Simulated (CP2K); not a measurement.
# Near-edge X-ray absorption of sulfuryl fluoride by TDDFT, part 3 of 3

Aim: the absorption lines of gas-phase sulfuryl fluoride (S L₂,₃ and F K edges), atom by atom, and how they depend on functional, basis and the core-level correction.

CP2K 2026.2; core excitations of sulfuryl fluoride by linear-response TDDFT with core-valence separation.

So far. Step 8 (Another functional, F K edge): Against PBEh(45%) in aug-cc-pVTZ, the leading line moves by -9.00 eV, to 672.98 eV; the strength of F4's goes from 0.0398 to 0.0295. The next line of F4 over the strength cut lies 2.12 eV higher, against 3.58. Step 9 (GW2X on another functional, S L₂,₃ edge): The lowest line over the strength cut lies at 172.56 eV, against 168.49 eV (PBEh(45%), aug-cc-pVTZ).

### 10. GW2X on another functional, F K edge

Level of this step: core excitations by linear-response TDDFT with core-valence separation, all-electron GAPW, PBE0, GW2X correction of the core level (CP2K).

Changed: functional from PBEh(45%) to PBE0 and GW2X switched on. The orbitals of the earlier run with this functional and basis are copied in, so most of the SCF is skipped.

run.inp reads:

```
&GLOBAL
  PROJECT mol
  RUN_TYPE ENERGY
  PRINT_LEVEL LOW
  PREFERRED_DIAG_LIBRARY SCALAPACK
&END GLOBAL
&FORCE_EVAL
  &DFT
    BASIS_SET_FILE_NAME EMSL_BASIS_SETS
    POTENTIAL_FILE_NAME POTENTIAL
    AUTO_BASIS RI_XAS MEDIUM
    CHARGE 0
    &MGRID
      CUTOFF 300
      REL_CUTOFF 50
      NGRIDS 5
    &END MGRID
    &QS
      METHOD GAPW
    &END QS
    &POISSON
      PERIODIC NONE
      PSOLVER WAVELET
    &END POISSON
    &SCF
      SCF_GUESS RESTART
      EPS_SCF 1.0E-07
      MAX_SCF 60
    &END SCF
    &XC
      &XC_FUNCTIONAL
        &HYB_GGA_XC_PBEH
        &END HYB_GGA_XC_PBEH
      &END XC_FUNCTIONAL
      &HF
        FRACTION 0.25
        &MEMORY
          MAX_MEMORY 3000
        &END MEMORY
      &END HF
    &END XC
    &XAS_TDP
      &DONOR_STATES
        DEFINE_EXCITED BY_INDEX
        ATOM_LIST 4
        STATE_TYPES 1s
        N_SEARCH 9
        LOCALIZE
      &END DONOR_STATES
      TAMM_DANCOFF T
      N_EXCITED 30
      GRID F 150 200
      &KERNEL
        RI_REGION 3
        &XC_FUNCTIONAL
          &HYB_GGA_XC_PBEH
          &END HYB_GGA_XC_PBEH
        &END XC_FUNCTIONAL
        &EXACT_EXCHANGE
          FRACTION 0.25
        &END EXACT_EXCHANGE
      &END KERNEL
      &GW2X
      &END GW2X
    &END XAS_TDP
    &LOCALIZE
    &END LOCALIZE
  &END DFT
  &SUBSYS
    &CELL
      ABC 11 11 11
      PERIODIC NONE
    &END CELL
    &TOPOLOGY
      &CENTER_COORDINATES
      &END CENTER_COORDINATES
    &END TOPOLOGY
    &COORD
      O    -0.233557   -1.107589   -0.982988
      S    -0.057993   -0.143995    0.046051
      O    -0.323162   -0.358264    1.427543
      F    -0.782573    1.182343   -0.399191
      F     1.397284    0.427505   -0.091415
    &END COORD
    &KIND O
      BASIS_SET aug-cc-pVTZ
      POTENTIAL ALL
    &END KIND
    &KIND S
      BASIS_SET aug-cc-pVTZ
      POTENTIAL ALL
    &END KIND
    &KIND F
      BASIS_SET aug-cc-pVTZ
      POTENTIAL ALL
    &END KIND
  &END SUBSYS
&END FORCE_EVAL
```

Command:

```bash
> OMP_NUM_THREADS=2 cp2k.psmp -i run.inp -o run.out
```

Numbers of over 12 decimals in the logs are rounded to 6 here.

Log:

```text
 [... SCF ...]
 Total energy:                                              -747.974090
 [...]
  # Start of calculations for donor state of type 1s for atom   4 of kind F
    The following localized MO(s) have been associated with the donor state(s)
    based on the overlap with the components of a minimal STO basis:
                                             Spin   MO index     overlap(sum)
                                                1          3          0.99909
[...]
4                        0.000060
      Final GW2X shift for this donor MO (eV):  14.976100
    Calculations done:
    First singlet XAS excitation energy (eV):                687.955074
    Ionization potentials for XPS (GW2X):                    691.775615
  !===========================================================================!
  !     End of TDDFPT driven X-rays absorption spectroscopy calculations      !
  !===========================================================================!
 ENERGY| Total FORCE_EVAL ( QS ) energy [hartree]           -746.194992
```

The job ended after 46 s (2 threads of Arm Neoverse V1, shared host; peak memory 3.3 GiB; 82 s of CPU time).

The closing ENERGY line (-746.195 Ha) differs from the SCF total energy (-747.974 Ha); it is printed after the GW2X step and isn't used here.

Against PBEh(45%) in aug-cc-pVTZ, the leading line moves by +5.98 eV, to 687.96 eV. The next line of F4 over the strength cut lies 2.12 eV higher, against 3.58.

```csv
atom,GW2X shift (eV),core ionisation energy (eV),leading line (eV),term value (eV)
F4,14.98,691.78,687.96,3.82
```

### 11. Another basis, S L₂,₃ edge

Changed: basis from aug-cc-pVTZ to 6-31G*.

run.inp reads:

```
&GLOBAL
  PROJECT mol
  RUN_TYPE ENERGY
  PRINT_LEVEL LOW
  PREFERRED_DIAG_LIBRARY SCALAPACK
&END GLOBAL
&FORCE_EVAL
  &DFT
    BASIS_SET_FILE_NAME EMSL_BASIS_SETS
    POTENTIAL_FILE_NAME POTENTIAL
    AUTO_BASIS RI_XAS MEDIUM
    CHARGE 0
    &MGRID
      CUTOFF 300
      REL_CUTOFF 50
      NGRIDS 5
    &END MGRID
    &QS
      METHOD GAPW
    &END QS
    &POISSON
      PERIODIC NONE
      PSOLVER WAVELET
    &END POISSON
    &SCF
      SCF_GUESS ATOMIC
      EPS_SCF 1.0E-07
      MAX_SCF 60
    &END SCF
    &RELATIVISTIC
      METHOD ZORA
      ZORA_TYPE MP
      TRANSFORMATION ATOM
    &END RELATIVISTIC
    &XC
      &XC_FUNCTIONAL
        &HYB_GGA_XC_PBEH
          _BETA 0.45
        &END HYB_GGA_XC_PBEH
      &END XC_FUNCTIONAL
      &HF
        FRACTION 0.45
        &MEMORY
          MAX_MEMORY 3000
        &END MEMORY
      &END HF
    &END XC
    &XAS_TDP
      &DONOR_STATES
        DEFINE_EXCITED BY_INDEX
        ATOM_LIST 2
        STATE_TYPES 2p
        N_SEARCH 9
        LOCALIZE
      &END DONOR_STATES
      TAMM_DANCOFF T
      N_EXCITED 16
      EXCITATIONS RCS_SINGLET
      EXCITATIONS RCS_TRIPLET
      SOC
      GRID S 150 200
      &KERNEL
        RI_REGION 3
        &XC_FUNCTIONAL
          &HYB_GGA_XC_PBEH
            _BETA 0.45
          &END HYB_GGA_XC_PBEH
        &END XC_FUNCTIONAL
        &EXACT_EXCHANGE
          FRACTION 0.45
        &END EXACT_EXCHANGE
      &END KERNEL
    &END XAS_TDP
    &LOCALIZE
    &END LOCALIZE
  &END DFT
  &SUBSYS
    &CELL
      ABC 11 11 11
      PERIODIC NONE
    &END CELL
    &TOPOLOGY
      &CENTER_COORDINATES
      &END CENTER_COORDINATES
    &END TOPOLOGY
    &COORD
      O    -0.233557   -1.107589   -0.982988
      S    -0.057993   -0.143995    0.046051
      O    -0.323162   -0.358264    1.427543
      F    -0.782573    1.182343   -0.399191
      F     1.397284    0.427505   -0.091415
    &END COORD
    &KIND O
      BASIS_SET 6-31G*
      POTENTIAL ALL
    &END KIND
    &KIND S
      BASIS_SET 6-31G*
      POTENTIAL ALL
    &END KIND
    &KIND F
      BASIS_SET 6-31G*
      POTENTIAL ALL
    &END KIND
  &END SUBSYS
&END FORCE_EVAL
```

Log:

```text
 [... SCF ...]
 Total energy:                                              -749.700807
 [...]
  # Start of calculations for donor state of type 2p for atom   2 of kind S
    The following localized MO(s) have been associated with the donor state(s)
    based on the overlap with the components of a minimal STO basis:
                                             Spin   MO index     overlap(sum)
                                                1          7          1.49862
[...]
1         9      1.000
    Calculations done:
    First singlet XAS excitation energy (eV):                170.636331
    First triplet XAS excitation energy (eV):                170.010797
    First SOC XAS excitation energy (eV):                    169.678777
  !===========================================================================!
  !     End of TDDFPT driven X-rays absorption spectroscopy calculations      !
  !===========================================================================!
 ENERGY| Total FORCE_EVAL ( QS ) energy [hartree]           -749.700807
```

It took 21 s on 2 threads; peak memory 1 GiB; 34 s of CPU time.

The lowest line over the strength cut lies at 170.01 eV, against 168.49 eV (PBEh(45%), aug-cc-pVTZ).

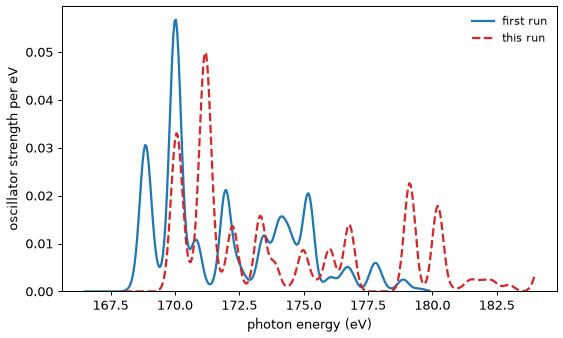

This run beside the first.

### 12. The S L₂,₃ edge level by level

```csv
level,exact exchange (%),S2 (eV)
PBE0,25,165.2
PBEh(45%),45,168.8
PBE0 + GW2X,25,172.6
PBEh(45%) + GW2X,45,171.0
```

First maxima of the broadened partial spectra.

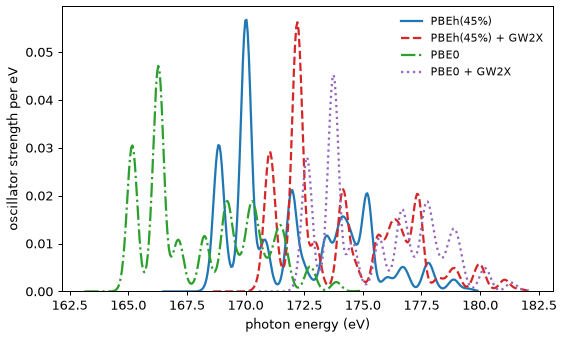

The spectrum at each level.

### 13. The F K edge level by level

```csv
level,exact exchange (%),F4 (eV)
PBE0,25,672.98
PBEh(45%),45,681.98
PBE0 + GW2X,25,687.96
PBEh(45%) + GW2X,45,685.95
```

Leading lines.

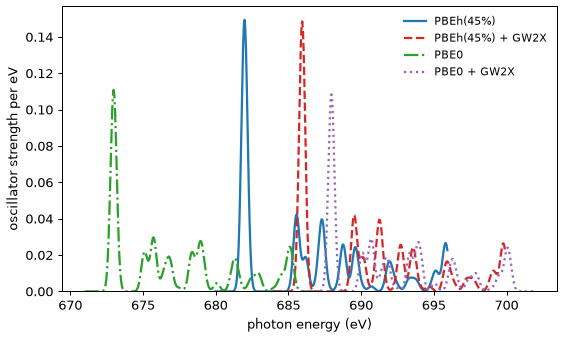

The spectrum at each level.

### 14. Outcome

```
F 1s ionisation energy, PBEh(45%) + GW2X     : F4 692.10 eV
S L₂,₃ edge, leading lines, PBEh(45%) + GW2X : S2 170.97 eV
F K edge, leading lines, PBEh(45%) + GW2X    : F4 685.95 eV
```

**Reading.** With GW2X the ionisation energy of F4 follows the functional less (691.78 and 692.10 eV) than the term value does (3.82 and 6.15 eV). At the F K edge the leading line of F4 moves from 673.0 eV (PBE0) to 682.0 eV (PBEh(45%)); with GW2X it lies at 688.0 eV (PBE0) and 686.0 eV (PBEh(45%)). Lines are vertical, at one geometry, with no vibrational structure. GW2X ionisation energies and lines can be off by 1 to 2 eV either way, and a good line position may hide errors that cancel. Rydberg lines, and the discretised continuum above threshold, depend on the basis and the box.

[Banner, clock and machine lines of the logs are left out without a mark of their own.]

[Logs are printed without paths, hosts, clocks, repeated set-up lines and the standing remarks that a program may print on its own settings, such as how far it seeks lower states.]

[Hosts, paths, dates, database ids (printed as entryN), source tags and the programs' standing remarks are cut or masked in the printed files.]
